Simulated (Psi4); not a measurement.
# Run report: C3H8O2, single-point calculation (part 1 of 2)

C3H8O2, multiplicity 3, computed with B3LYP/cc-pVDZ, UKS (Psi4 1.11).

The geometry is that of the parent species in another charge or spin state. The geometry comes from this level: PBE0-D4/def2-TZVP.

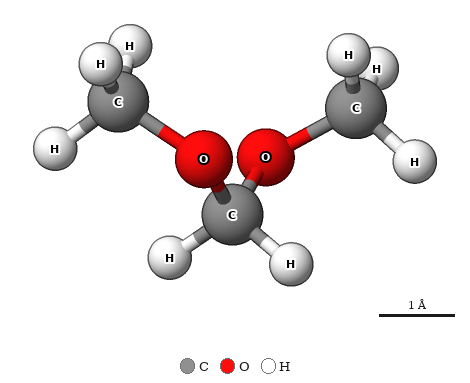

Figure 1. The structure (ball-and-stick view, seen at a tilt). Bond lengths as drawn: C–H 1.09 to 1.10 Å and C–O 1.39 to 1.41 Å.

The input (calc.py)
```python
import psi4

psi4.set_memory('1600 MB')
psi4.set_num_threads(1)
psi4.core.set_output_file('psi4.out', False)

with open('c3h8o2.xyz') as f:
    atoms = ''.join(f.readlines()[2:])
mol = psi4.geometry('0 3\n' + atoms + 'symmetry c1\nno_reorient\nno_com')

options = {'reference': 'uks', 'puream': True, 'e_convergence': 1e-09, 'd_convergence': 1e-08, 'scf_type': 'pk', 'dft_radial_points': 99, 'dft_spherical_points': 590, 'maxiter': 200}
psi4.set_options(options)

e_tot, wfn = psi4.energy('b3lyp/cc-pVDZ', return_wfn=True)
psi4.oeprop(wfn, 'LOWDIN_CHARGES', 'MULLIKEN_CHARGES', 'MAYER_INDICES')
print('E =', round(e_tot, 9))
```

File c3h8o2.xyz
```
13
C3H8O2
C     -1.024400    -0.789300     1.349800
O      0.262200    -0.255300     1.139700
C      0.811400    -0.614800    -0.087400
O      0.154100    -0.062300    -1.182600
C      0.296400     1.336700    -1.267600
H     -1.339600    -0.485400     2.347600
H     -1.007500    -1.886200     1.298200
H     -1.743500    -0.416400     0.613700
H      0.761800    -1.701400    -0.234500
H      1.856200    -0.280600    -0.049300
H     -0.214200     1.657300    -2.175200
H      1.355300     1.620400    -1.333200
H     -0.147600     1.842600    -0.404500
```

Hardware: 1 thread of Intel Xeon (Sapphire Rapids), 16 GiB of memory available, shared host.

Launched with:
```bash
python calc.py
```

The program's output
```
=> Loading Basis Set <=

    Name: CC-PVDZ
    Role: ORBITAL
    Keyword: BASIS

         ---------------------------------------------------------
                                   SCF
                              UKS Reference
                        1 Threads,   1525 MiB Core
         ---------------------------------------------------------

  ==> Geometry <==

    Molecular point group: c1
    Full point group: C1

    Geometry (in Angstrom), charge = 0, multiplicity = 3:

       Center              X                  Y                   Z               Mass
    ------------   -----------------  -----------------  -----------------  -----------------
         C           -1.024400000000    -0.789300000000     1.349800000000    12.000000000000
         O            0.262200000000    -0.255300000000     1.139700000000    15.994914619570
         C            0.811400000000    -0.614800000000    -0.087400000000    12.000000000000
         O            0.154100000000    -0.062300000000    -1.182600000000    15.994914619570
         C            0.296400000000     1.336700000000    -1.267600000000    12.000000000000
         H           -1.339600000000    -0.485400000000     2.347600000000     1.007825032230
         H           -1.007500000000    -1.886200000000     1.298200000000     1.007825032230
         H           -1.743500000000    -0.416400000000     0.613700000000     1.007825032230
         H            0.761800000000    -1.701400000000    -0.234500000000     1.007825032230
         H            1.856200000000    -0.280600000000    -0.049300000000     1.007825032230
         H           -0.214200000000     1.657300000000    -2.175200000000     1.007825032230
         H            1.355300000000     1.620400000000    -1.333200000000     1.007825032230
         H           -0.147600000000     1.842600000000    -0.404500000000     1.007825032230

  Running in c1 symmetry.

  Rotational constants: A =      0.34182  B =      0.10947  C =      0.10225 [cm^-1]
  Rotational constants: A =  10247.61512  B =   3281.95244  C =   3065.41194 [MHz]
  Nuclear repulsion =  199.378638900933083

  Charge       = 0
  Multiplicity = 3
  Electrons    = 42
  Nalpha       = 22
  Nbeta        = 20

  ==> Algorithm <==

  SCF Algorithm Type is PK.
  DIIS enabled.
  MOM disabled.
  Fractional occupation disabled.
  Guess Type is SAD.
  Energy threshold   = 1.00e-09
  Density threshold  = 1.00e-08
  Integral threshold = 1.00e-12

  ==> Primary Basis <==

  Basis Set: CC-PVDZ
    Blend: CC-PVDZ
    Number of shells: 54
    Number of basis functions: 110
    Number of Cartesian functions: 115
    Spherical Harmonics?: true
    Max angular momentum: 2

  ==> DFT Potential <==

   => LibXC <=

    Version 7.1.2

   => Composite Functional: B3LYP <=

    B3LYP Hyb-GGA Exchange-Correlation Functional

    Deriv               =              1
    GGA                 =           TRUE
    Meta                =          FALSE

    Exchange Hybrid     =           TRUE
    MP2 Hybrid          =          FALSE

   => Exchange Functionals <=

    0.0800   Slater exchange
    0.7200         Becke 88

   => Exact (HF) Exchange <=

    0.2000               HF

   => Correlation Functionals <=

    0.1900   Vosko, Wilk & Nusair (VWN5_RPA)
    0.8100   Lee, Yang & Parr

   => LibXC Density Thresholds  <==

    XC_HYB_GGA_XC_B3LYP:  1.00E-15

   => Molecular Quadrature <=

    Radial Scheme          =       TREUTLER
    Pruning Scheme         =           NONE
    Nuclear Scheme         =       TREUTLER

    Blocking Scheme        =         OCTREE
    BS radius alpha        =              1
    Pruning alpha          =              1
    Radial Points          =             99
    Spherical Points       =            590
    Total Points           =         711433
    Total Blocks           =           4966
    Max Points             =            256
    Max Functions          =            110
    Weights Tolerance      =       1.00E-15

  ==> Integral Setup <==

  Using in-core PK algorithm.
   Calculation information:
      Number of atoms:                  13
      Number of AO shells:              54
      Number of primitives:            150
      Number of atomic orbitals:       115
      Number of basis functions:       110

      Integral cutoff                 1.00e-12
      Number of threads:                 1

  Performing in-core PK
  Using 37277130 doubles for integral storage.
  We computed 1067609 shell quartets total.
  Whereas there are 1103355 unique shell quartets.

  ==> DiskJK: Disk-Based J/K Matrices <==

    J tasked:                  Yes
    K tasked:                  Yes
    wK tasked:                  No
    Memory [MiB]:             1117
    Schwarz Cutoff:          1E-12

  Cached 1.4% of DFT collocation blocks in 0.024 [GiB].

  Minimum eigenvalue in the overlap matrix is 7.2391514652E-03.
  Reciprocal condition number of the overlap matrix is 1.3514423735E-03.
    Using symmetric orthogonalization.

  ==> Pre-Iterations <==

  SCF Guess: Superposition of Atomic Densities via on-the-fly atomic UHF (no occupation information).

   -------------------------
    Irrep   Nso     Nmo
   -------------------------
     A        110     110
   -------------------------
    Total     110     110
   -------------------------

  ==> Iterations <==

                        Total Energy        Delta E     RMS |[F,P]|

   @UKS iter SAD:  -268.94245122261566   -2.68942e+02   0.00000e+00
   @UKS iter   1:  -268.96206616776709   -1.96149e-02   6.52373e-03 DIIS/ADIIS
   @UKS iter   2:  -268.87389385847592    8.81723e-02   7.64303e-03 DIIS/ADIIS
   @UKS iter   3:  -269.25714701473970   -3.83253e-01   9.05006e-04 DIIS/ADIIS
   @UKS iter   4:  -269.26100685432726   -3.85984e-03   7.22534e-04 DIIS/ADIIS
   @UKS iter   5:  -269.26239846970816   -1.39162e-03   5.51359e-04 DIIS/ADIIS
   @UKS iter   6:  -269.26396893074752   -1.57046e-03   2.04336e-04 DIIS/ADIIS
   @UKS iter   7:  -269.26431495243941   -3.46022e-04   4.31304e-05 DIIS
   @UKS iter   8:  -269.26438422410604   -6.92717e-05   2.54358e-05 DIIS
   @UKS iter   9:  -269.26440066503409   -1.64409e-05   1.41372e-05 DIIS
   @UKS iter  10:  -269.26440646439704   -5.79936e-06   4.69756e-06 DIIS
   @UKS iter  11:  -269.26440782265809   -1.35826e-06   2.24271e-06 DIIS
   @UKS iter  12:  -269.26440831771311   -4.95055e-07   1.22451e-06 DIIS
   @UKS iter  13:  -269.26440846106129   -1.43348e-07   1.06415e-06 DIIS
   @UKS iter  14:  -269.26440848410698   -2.30457e-08   5.55692e-07 DIIS
   @UKS iter  15:  -269.26440849063886   -6.53188e-09   3.11549e-07 DIIS
   @UKS iter  16:  -269.26440849118995   -5.51097e-10   1.46469e-07 DIIS
   @UKS iter  17:  -269.26440849168000   -4.90047e-10   1.32478e-07 DIIS
   @UKS iter  18:  -269.26440849190169   -2.21689e-10   1.62918e-07 DIIS
   @UKS iter  19:  -269.26440849171706    1.84627e-10   1.82805e-07 DIIS
   @UKS iter  20:  -269.26440849244347   -7.26402e-10   1.71210e-07 DIIS
   @UKS iter  21:  -269.26440849317851   -7.35042e-10   8.65285e-08 DIIS
   @UKS iter  22:  -269.26440849344601   -2.67505e-10   2.48108e-08 DIIS
   @UKS iter  23:  -269.26440849346733   -2.13163e-11   8.21352e-09 DIIS
  Energy and wave function converged.

  ==> Post-Iterations <==

   Electrons on quadrature grid:
      Nalpha   =   22.0000142285 ; deviation = 1.423e-05
      Nbeta    =   20.0000031874 ; deviation = 3.187e-06
      Ntotal   =   42.0000174159 ; deviation = 1.742e-05

   @Spin Contamination Metric:   5.516347838E-03
   @S^2 Expected:                2.000000000E+00
   @S^2 Observed:                2.005516348E+00
   @S   Expected:                1.000000000E+00
   @S   Observed:                1.000000000E+00

    Orbital Energies [Eh]
    ---------------------

    Alpha Occupied:

       1A    -19.262351     2A    -19.262254     3A    -10.307899
       4A    -10.247349     5A    -10.247335     6A     -1.168718
       7A     -1.110354     8A     -0.786224     9A     -0.738128
      10A     -0.652865    11A     -0.573274    12A     -0.566498
      13A     -0.555641    14A     -0.486941    15A     -0.483387
      16A     -0.469484    17A     -0.405687    18A     -0.405381
      19A     -0.369753    20A     -0.363261    21A     -0.356185
      22A      0.003019

    Alpha Virtual:

      23A      0.062820    24A      0.076436    25A      0.081867
      26A      0.093220    27A      0.098150    28A      0.117713
      29A      0.130437    30A      0.137120    31A      0.145924
      32A      0.184529    33A      0.219310    34A      0.388932
      35A      0.393521    36A      0.413201    37A      0.429316
      38A      0.447535    39A      0.453876    40A      0.482204
      41A      0.550143    42A      0.576549    43A      0.591139
      44A      0.605745    45A      0.616849    46A      0.617200
      47A      0.629430    48A      0.647650    49A      0.661479
      50A      0.716872    51A      0.789935    52A      0.802209
      53A      0.823640    54A      0.856355    55A      0.907423
      56A      0.928561    57A      1.028951    58A      1.031516
      59A      1.102255    60A      1.116846    61A      1.194553
      62A      1.197490    63A      1.289075    64A      1.297242
      65A      1.392532    66A      1.393532    67A      1.426404
      68A      1.465782    69A      1.556025    70A      1.564874
      71A      1.582934    72A      1.589810    73A      1.603797
      74A      1.611026    75A      1.618008    76A      1.628985
      77A      1.649999    78A      1.665348    79A      1.679441
      80A      1.714949    81A      1.736316    82A      1.780977
      83A      1.812049    84A      1.920059    85A      1.929569
      86A      2.009667    87A      2.034401    88A      2.040479
      89A      2.068259    90A      2.100127    91A      2.110580
      92A      2.240699    93A      2.357988    94A      2.358982
      95A      2.374060    96A      2.397590    97A      2.408026
      98A      2.413804    99A      2.446042   100A      2.464830
     101A      2.684858   102A      2.833089   103A      2.897412
     104A      2.898315   105A      2.965431   106A      3.055790
     107A      3.069728   108A      3.219630   109A      3.259277
     110A      3.302522

    Beta Occupied:

       1A    -19.250384     2A    -19.250302     3A    -10.306286
       4A    -10.245031     5A    -10.245019     6A     -1.144976
       7A     -1.083314     8A     -0.778322     9A     -0.727244
      10A     -0.636209    11A     -0.553654    12A     -0.546012
      13A     -0.537492    14A     -0.476295    15A     -0.453174
      16A     -0.451906    17A     -0.400268    18A     -0.393825
      19A     -0.355863    20A     -0.309293

    Beta Virtual:

      21A     -0.255436    22A      0.053171    23A      0.080294
      24A      0.089587    25A      0.093463    26A      0.103581
      27A      0.107108    28A      0.124899    29A      0.136915
      30A      0.148112    31A      0.161695    32A      0.197882
      33A      0.228372    34A      0.396309    35A      0.398473
      36A      0.426555    37A      0.436461    38A      0.453801
      39A      0.459625    40A      0.487496    41A      0.555693
      42A      0.582137    43A      0.601812    44A      0.610940
      45A      0.622667    46A      0.625747    47A      0.634790
      48A      0.658747    49A      0.670048    50A      0.724307
      51A      0.807729    52A      0.815303    53A      0.831532
      54A      0.863865    55A      0.912869    56A      0.937908
      57A      1.037701    58A      1.038540    59A      1.121696
      60A      1.131778    61A      1.206040    62A      1.212552
      63A      1.295641    64A      1.303275    65A      1.399923
      66A      1.401244    67A      1.431465    68A      1.471967
      69A      1.565638    70A      1.570716    71A      1.591828
      72A      1.597331    73A      1.611955    74A      1.617546
      75A      1.626168    76A      1.638351    77A      1.657137
      78A      1.671494    79A      1.686472    80A      1.725145
      81A      1.743150    82A      1.790938    83A      1.820018
      84A      1.929968    85A      1.938001    86A      2.020284
      87A      2.042411    88A      2.047747    89A      2.078660
      90A      2.107177    91A      2.119739    92A      2.251825
      93A      2.366697    94A      2.368170    95A      2.382459
      96A      2.405356    97A      2.418823    98A      2.424249
      99A      2.451061   100A      2.470950   101A      2.714955
     102A      2.864748   103A      2.915237   104A      2.928423
     105A      2.998279   106A      3.086868   107A      3.088246
     108A      3.230883   109A      3.266321   110A      3.314801

    Final Occupation by Irrep:
              A
    DOCC [    20 ]
    SOCC [     2 ]
    NA   [    22 ]
    NB   [    20 ]

  @UKS Final Energy:  -269.26440849346733

   => Energetics <=

    Nuclear Repulsion Energy =            199.3786389009330833
    One-Electron Energy =                -759.1991369520191029
    Two-Electron Energy =                 319.9617043246250319
    DFT Exchange-Correlation Energy =     -29.4056147670063552
    Empirical Dispersion Energy =           0.0000000000000000
    VV10 Nonlocal Energy =                  0.0000000000000000
    Total Energy =                       -269.2644084934673288

  UHF NO Occupations:
  HONO-2 :   20  A 1.9981731
  HONO-1 :   21  A 1.0000000
  HONO-0 :   22  A 1.0000000
  LUNO+0 :   23  A 0.0018269
  LUNO+1 :   24  A 0.0002955
  LUNO+2 :   25  A 0.0001231
  LUNO+3 :   26  A 0.0001105

Computation Completed

Properties will be evaluated at   0.000000,   0.000000,   0.000000 [a0]

Properties computed using the SCF density matrix

 Multipole Moments:

 ------------------------------------------------------------------------------------
     Multipole            Electronic (a.u.)      Nuclear  (a.u.)        Total (a.u.)
 ------------------------------------------------------------------------------------

 L = 1.  Multiply by 2.5417464519 to convert [e a0] to [Debye]
 Dipole X            :         -6.2674912            6.3337951            0.0663039
 Dipole Y            :          4.8530177           -4.9036503           -0.0506326
 Dipole Z            :          0.5814686           -0.5888387           -0.0073700
 Magnitude           :                                                    0.0837507
```

Cost: the Psi4 run behind this (13 atoms in its input) took 75 s of wall time on one thread of Intel Xeon Platinum 8488C (Sapphire Rapids). The machine was shared, so the time is rough.
